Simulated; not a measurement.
Geometry relaxation, with input and output: C₂H₆BNS (part 1 of 2)

- system: C₂H₆BNS
- method: RKS B3LYP/def2-SVP

It belongs to a series of runs on one base structure; here: end point B relaxed.

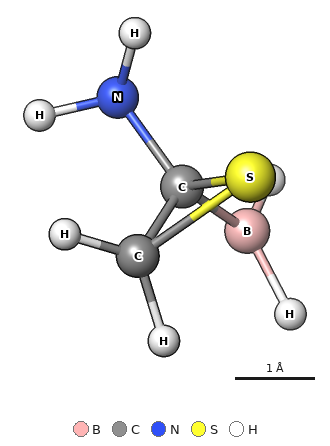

Figure 1. The structure as given in the input (ball-and-stick view, seen at a tilt). Bond lengths as drawn: B–C 1.56 Å, B–H 1.18 to 1.20 Å, C–C 1.50 Å, C–H 1.05 to 1.15 Å, C–N 1.43 Å, C–S 1.84 Å and H–N 1.03 to 1.09 Å.

The input:
```yaml
crystal:
  periodic: [false, false, false]
  atoms:
    - { symbol: B, position_ang: [-1.4302, -0.1737, 0.2246] }
    - { symbol: C, position_ang: [0.0813, 0.1536, 0.0474] }
    - { symbol: "N", position_ang: [0.9381, -0.1628, 1.1478] }
    - { symbol: C, position_ang: [0.7729, 0.0516, -1.2811] }
    - { symbol: S, position_ang: [0.4783, 1.7778, -0.7261] }
    - { symbol: H, position_ang: [-1.9373, -0.2878, 1.286] }
    - { symbol: H, position_ang: [-2.165, -0.1176, -0.7254] }
    - { symbol: H, position_ang: [1.60808, -0.90053, 0.89622] }
    - { symbol: H, position_ang: [1.50864, 0.70739, 1.46613] }
    - { symbol: H, position_ang: [1.7661, -0.2732, -1.2667] }
    - { symbol: H, position_ang: [0.0087, -0.2282, -2.0926] }
basis:
  gaussian: { orbitals: def2-SVP }
hamiltonian:
  xc: b3lyp
relax:
  f_tol: 0.015
  max_steps: 40
output:
  orbitals: {}
```

Hardware: 2 threads of INTEL XEON PLATINUM @ 2.30GHz (Emerald Rapids), 24 GiB of memory available, shared host.

Launched with:
```bash
dft run input.yaml --threads 2 --pin off --max-ram 3072MiB --backend cpu --events-out ev --progress --plain --runs-dir out
```

What the program printed:
```
The last accepted step is kept in [file] (removed where the run ends without a failure and the disk answers)
Engine: dft, x86_64-unknown-linux-gnu
Functional definition: B3LYP
  parameter a0 = 0.2
  parameter ax = 0.72
  parameter ac = 0.81
  exchange = (1 - a0 - ax)*slater_x + ax*b88_x + a0*exact_x
  correlation = (1 - ac)*vwn_rpa_c + ac*lyp_c
1165 factors; integrals over basis functions are off by at most 3.6e-4 eV
mean field evaluation 1: about -15157.2528 eV, gradient 5.8e1 eV
mean field evaluation 2: about -15138.4136 eV, gradient 1.0e2 eV
mean field evaluation 4: about -15165.3759 eV, gradient 4.7e0 eV
mean field evaluation 8: about -15165.4612 eV, gradient 4.3e-1 eV
mean field evaluation 16: about -15165.4617 eV, gradient 5.3e-5 eV
mean field -15165.46172163 eV, -557.3204387509 hartree, gradient 5.3e-5 eV, S^2 0.000000; 0 other end points of the search recorded, 0 dependent functions left out
the calculation of the forces begins
reference -15165.46196530 eV, -557.3204477056 hartree; 23, 23 occupied and 81, 81 virtual orbitals, 1165 factors
relax step   1: F+E_penalty+E_count = -15165.46172163 eV  Δ(F+E_penalty+E_count) = +0.000e0 eV  max|allowed force component| = 4.248e0 eV/Å  Δτ_max = 0.0000 Å  (28 SCF iters, accepted)
these checks for a lower state are left out or cut short: starts, cluster_reference, orbital_swaps, neighbouring_geometries, increment
1165 factors; integrals over basis functions are off by at most 3.7e-4 eV
mean field -15165.81129838 eV, -557.3332854594 hartree, gradient 2.4e-5 eV, S^2 0.000000; 0 other end points of the search recorded, 0 dependent functions left out
[... from here on the field's lines of each further geometry are left out, up to the last ...]
relax step   2: F+E_penalty+E_count = -15165.81129838 eV  Δ(F+E_penalty+E_count) = -3.496e-1 eV  max|allowed force component| = 1.316e0 eV/Å  Δτ_max = 0.1684 Å  (29 SCF iters, accepted)
relax step   3: F+E_penalty+E_count = -15165.96341969 eV  Δ(F+E_penalty+E_count) = -1.521e-1 eV  max|allowed force component| = 5.600e-1 eV/Å  Δτ_max = 0.0998 Å  (29 SCF iters, accepted)
relax step   4: F+E_penalty+E_count = -15166.07531505 eV  Δ(F+E_penalty+E_count) = -1.119e-1 eV  max|allowed force component| = 4.735e-1 eV/Å  Δτ_max = 0.1583 Å  (30 SCF iters, accepted)
relax step   5: F+E_penalty+E_count = -15166.17572085 eV  Δ(F+E_penalty+E_count) = -1.004e-1 eV  max|allowed force component| = 1.252e0 eV/Å  Δτ_max = 0.1957 Å  (30 SCF iters, accepted)
relax step   6: F+E_penalty+E_count = -15166.40166954 eV  Δ(F+E_penalty+E_count) = -2.259e-1 eV  max|allowed force component| = 7.836e-1 eV/Å  Δτ_max = 0.2000 Å  (29 SCF iters, accepted)
relax step   7: F+E_penalty+E_count = -15166.60715200 eV  Δ(F+E_penalty+E_count) = -2.055e-1 eV  max|allowed force component| = 1.027e0 eV/Å  Δτ_max = 0.1962 Å  (29 SCF iters, accepted)
relax step   8: F+E_penalty+E_count = -15166.75524980 eV  Δ(F+E_penalty+E_count) = -1.481e-1 eV  max|allowed force component| = 1.090e0 eV/Å  Δτ_max = 0.1952 Å  (31 SCF iters, accepted)
relax step   9: F+E_penalty+E_count = -15166.84901525 eV  Δ(F+E_penalty+E_count) = -9.377e-2 eV  max|allowed force component| = 1.413e0 eV/Å  Δτ_max = 0.1977 Å  (30 SCF iters, accepted)
relax step  10: F+E_penalty+E_count = -15166.96855736 eV  Δ(F+E_penalty+E_count) = -1.195e-1 eV  max|allowed force component| = 5.658e-1 eV/Å  Δτ_max = 0.2000 Å  (30 SCF iters, accepted)
relax step  11: F+E_penalty+E_count = -15166.82262123 eV  Δ(F+E_penalty+E_count) = +1.459e-1 eV  max|allowed force component| = 1.128e0 eV/Å  Δτ_max = 0.1856 Å  (30 SCF iters, rejected (line search))
relax step  12: F+E_penalty+E_count = -15166.98578069 eV  Δ(F+E_penalty+E_count) = -1.722e-2 eV  max|allowed force component| = 2.002e-1 eV/Å  Δτ_max = 0.0834 Å  (30 SCF iters, accepted)
relax step  13: F+E_penalty+E_count = -15166.98624683 eV  Δ(F+E_penalty+E_count) = -4.661e-4 eV  max|allowed force component| = 2.314e-1 eV/Å  Δτ_max = 0.0237 Å  (31 SCF iters, accepted)
relax step  14: F+E_penalty+E_count = -15166.98913566 eV  Δ(F+E_penalty+E_count) = -2.889e-3 eV  max|allowed force component| = 8.727e-2 eV/Å  Δτ_max = 0.0294 Å  (31 SCF iters, accepted)
relax step  15: F+E_penalty+E_count = -15166.98947042 eV  Δ(F+E_penalty+E_count) = -3.348e-4 eV  max|allowed force component| = 3.899e-2 eV/Å  Δτ_max = 0.0118 Å  (25 SCF iters, accepted)
relax step  16: F+E_penalty+E_count = -15166.98950074 eV  Δ(F+E_penalty+E_count) = -3.032e-5 eV  max|allowed force component| = 2.649e-2 eV/Å  Δτ_max = 0.0094 Å  (24 SCF iters, accepted)
the calculation of the forces begins
reference -15166.98980035 eV, -557.3765946078 hartree; 23, 23 occupied and 81, 81 virtual orbitals, 1165 factors
relax step  17: F+E_penalty+E_count = -15166.98955976 eV  Δ(F+E_penalty+E_count) = -5.901e-5 eV  max|allowed force component| = 1.372e-2 eV/Å  Δτ_max = 0.0043 Å  (24 SCF iters, accepted)
1165 factors; integrals over basis functions are off by at most 4.2e-4 eV
mean field evaluation 128: about -15166.9485 eV, gradient 1.4e-1 eV
```

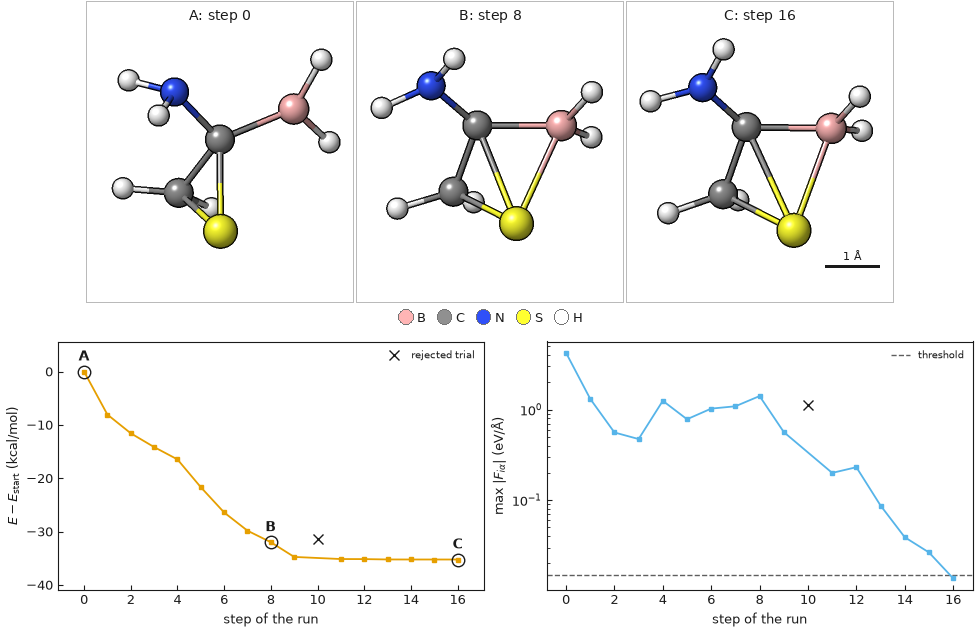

Figure 2. Frames of the relaxation (ball-and-stick view, seen at a tilt) above the curves, on which the letters mark them (the first geometry is step 0 here and step 1 in the log).

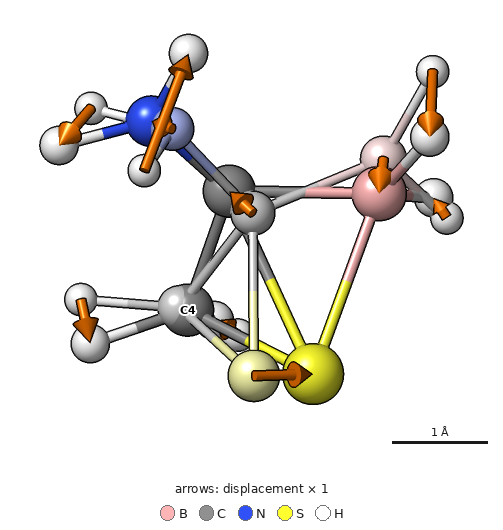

Figure 3. Start (faint) and end (solid) with the displacements as orange arrows, at true length (ball-and-stick view, seen at a tilt). The two geometries are laid on each other by the best rigid fit. H9 moves most after the best rigid fit: 1.43 Å. By element the largest moves are H 1.43 Å, S 0.74 Å, B 0.46 Å, C 0.40 Å, N 0.31 Å. Among the contacts that change: B1–S5 2.890 → 2.073 Å, C2–S5 1.842 → 2.173 Å, C2–N3 1.430 → 1.328 Å, N3–H9 1.088 → 1.015 Å. New bonds form: B1–S5 (2.89 → 2.07 Å). Among the angles that change: B1–C2–S5 116.3° → 64.8°, N3–C2–S5 112.9° → 128.0°, B1–C2–C4 122.3° → 107.2°. After 16 geometry steps the energy has fallen by 35.2 kcal/mol. The largest force component goes from 4.2 to 0.014 eV/Å. The line search rejected the trial step at point 10 (counted from 0) and went back. (Atoms are counted from 1 in the order of the input.)

```
mean field -15166.98955976 eV, -557.3765857663 hartree, gradient 1.5e-5 eV, S^2 0.000000; 1 other end points of the search recorded, 0 dependent functions left out
the calculation of the forces begins
reference -15166.98980035 eV, -557.3765946078 hartree; 23, 23 occupied and 81, 81 virtual orbitals, 1165 factors
Total energy: -15166.98980035 eV, -557.3765946078 hartree
Atom 0 at    -1.264228     0.268360     0.161814 Å, force    -0.001606    -0.001969    -0.007088 eV/Å
Atom 1 at     0.236068    -0.211958     0.060436 Å, force    -0.000671    -0.002838    -0.000844 eV/Å
Atom 2 at     1.095912    -0.404845     1.054344 Å, force     0.013449    -0.001248     0.013720 eV/Å
Atom 3 at     0.681054     0.040040    -1.323495 Å, force    -0.005147    -0.002812    -0.001738 eV/Å
Atom 4 at    -0.212930     1.642228    -0.980934 Å, force    -0.000273     0.005851    -0.002714 eV/Å
Atom 5 at    -1.639051     0.664999     1.246432 Å, force    -0.001948     0.000747     0.003553 eV/Å
Atom 6 at    -2.067157    -0.289210    -0.554757 Å, force    -0.000042     0.000896     0.000989 eV/Å
Atom 7 at     2.101589    -0.400444     0.909882 Å, force    -0.002988    -0.000199    -0.003383 eV/Å
Atom 8 at     0.765912    -0.341413     2.011958 Å, force    -0.003045    -0.000227    -0.004175 eV/Å
Atom 9 at     1.762422     0.126872    -1.511877 Å, force     0.002707     0.000765     0.000770 eV/Å
Atom 10 at     0.170029    -0.548068    -2.097553 Å, force    -0.000435     0.001034     0.000911 eV/Å
Dipole moment:     0.892806    -0.414582     0.280103 e Å
```

Trajectory as extended XYZ (Å, eV, eV/Å), 17 frames, from step=1 to step=17:
```
11
Properties=species:S:1:pos:R:3:forces:R:3 step=1 energy=-15165.46172
B    -1.4302   -0.1737    0.2246   -0.2412   1.1569  -0.6982
C     0.0813    0.1536    0.0474    0.7962  -0.7624   0.2880
N     0.9381   -0.1628    1.1478    1.7995   1.3572   1.8243
C     0.7729    0.0516   -1.2811   -4.2478   0.9282  -1.0047
S     0.4783    1.7778   -0.7261   -0.2519   0.1170  -0.4893
H    -1.9373   -0.2878    1.2860    0.0110  -0.2466   0.5713
H    -2.1650   -0.1176   -0.7254    0.0263  -0.2765  -0.2578
H     1.6081   -0.9005    0.8962   -0.1528   0.3312   0.1446
H     1.5086    0.7074    1.4661   -1.2238  -2.0834  -0.6622
H     1.7661   -0.2732   -1.2667    1.7425  -0.6799  -0.2987
H     0.0087   -0.2282   -2.0926    1.7419   0.1584   0.5825
11
Properties=species:S:1:pos:R:3:forces:R:3 step=2 energy=-15165.81130
B    -1.4435   -0.0065    0.2391    0.1371  -1.2175  -0.7144
C     0.1105    0.1324    0.0654   -0.0017  -0.3344   0.3593
N     0.9487   -0.1782    1.2079    0.4532   0.4019   0.1502
C     0.7169    0.0488   -1.3158   -1.3165   0.4724   0.0397
S     0.4193    1.7657   -0.7637    0.0226   0.3420  -0.2124
H    -1.9052   -0.2951    1.3203    0.0013   0.6002  -0.0159
H    -2.1367   -0.1913   -0.7640    0.2504   0.5120   0.4063
H     1.6266   -0.9086    0.9839   -0.0453   0.0531  -0.0366
H     1.4905    0.6446    1.5271   -0.4227  -0.5473  -0.2176
H     1.7568   -0.2479   -1.3639    0.3850  -0.1181  -0.1232
H     0.0457   -0.2173   -2.1601    0.5367  -0.1644   0.3646
11
Properties=species:S:1:pos:R:3:forces:R:3 step=3 energy=-15165.96342
B    -1.4287   -0.0691    0.2175   -0.1589  -0.0285   0.0074
C     0.1196    0.1093    0.0777    0.0672  -0.5600   0.0894
N     0.9702   -0.2074    1.2114   -0.0733  -0.0634  -0.2432
C     0.7008    0.0606   -1.3117   -0.2155   0.2067   0.2912
S     0.3533    1.7663   -0.7615   -0.0690   0.0527  -0.0735
H    -1.9244   -0.1973    1.3263    0.1306   0.2167  -0.3441
H    -2.1305   -0.1466   -0.7820    0.2632   0.0706   0.2929
H     1.6732   -0.9037    0.9618   -0.0170   0.0425  -0.0644
H     1.4711    0.6094    1.5507   -0.0368   0.0914   0.0709
H     1.7643   -0.1986   -1.3765   -0.0421   0.0480  -0.0766
H     0.0608   -0.2763   -2.1375    0.1517  -0.0769   0.0499
11
Properties=species:S:1:pos:R:3:forces:R:3 step=4 energy=-15166.07532
B    -1.4232   -0.0506    0.2198    0.0031   0.1630  -0.0294
C     0.1272    0.0194    0.0721    0.0475  -0.4484   0.3144
N     0.9871   -0.2807    1.1955    0.0593  -0.2651  -0.4735
C     0.6976    0.0476   -1.3108   -0.0444  -0.0430   0.3227
S     0.2704    1.7233   -0.7232   -0.1041   0.2016  -0.1994
H    -1.9263   -0.0533    1.3270    0.1158   0.1407  -0.2486
H    -2.1096   -0.1154   -0.7782    0.0872  -0.0487   0.1504
H     1.7921   -0.8317    0.8862   -0.0518   0.1519   0.0646
H     1.3530    0.5688    1.6160   -0.0589   0.0451   0.1830
H     1.7748   -0.1534   -1.3889   -0.0879   0.0891  -0.0599
H     0.0865   -0.3276   -2.1391    0.0342   0.0139  -0.0245
11
Properties=species:S:1:pos:R:3:forces:R:3 step=5 energy=-15166.17572
B    -1.4122   -0.0104    0.2196    0.2909   0.3054   0.0087
C     0.1397   -0.0751    0.0702    0.0190  -0.3889   0.5604
N     1.0113   -0.3737    1.1747    1.2522   0.4735  -0.5577
C     0.6876    0.0277   -1.3069    0.1559  -0.2185   0.2244
S     0.1813    1.6809   -0.7026   -0.1456   0.2328  -0.1956
H    -1.9157    0.1130    1.3202    0.1548   0.0759  -0.2477
H    -2.0835   -0.1013   -0.7748   -0.0821  -0.1256   0.0247
H     1.9348   -0.7338    0.8032   -1.1335   0.6983   0.6598
H     1.2051    0.5003    1.7243   -0.2445  -1.2073  -0.4298
H     1.7778   -0.1045   -1.4114   -0.2102   0.0909  -0.0054
H     0.1035   -0.3765   -2.1402   -0.0567   0.0636  -0.0417
11
Properties=species:S:1:pos:R:3:forces:R:3 step=6 energy=-15166.40167
B    -1.3814    0.0376    0.2101    0.2373   0.4250  -0.0722
C     0.1574   -0.1404    0.0676    0.2037  -0.3168   0.6747
N     1.0353   -0.4346    1.1492    0.6296   0.5870  -0.6341
C     0.6769    0.0049   -1.3066    0.2122   0.0324   0.0612
S     0.1040    1.6662   -0.7185   -0.1522  -0.1009  -0.0840
H    -1.8579    0.2679    1.3024    0.0880   0.0178  -0.1782
H    -2.0715   -0.1432   -0.7619   -0.0477  -0.1059   0.0902
H     1.9987   -0.6215    0.8079   -0.6537   0.2617   0.2952
H     1.0977    0.3579    1.8147   -0.2835  -0.7836  -0.2118
H     1.7705   -0.0537   -1.4394   -0.1994  -0.0096  -0.0004
H     0.1001   -0.3946   -2.1492   -0.0345  -0.0071   0.0596
```

The B3LYP/def2-SVP relaxation behind this (11 atoms in its input) took 29 s of wall time on 2 threads of Intel Xeon Platinum 8581C (Emerald Rapids). The machine was shared, and the program was a development build.
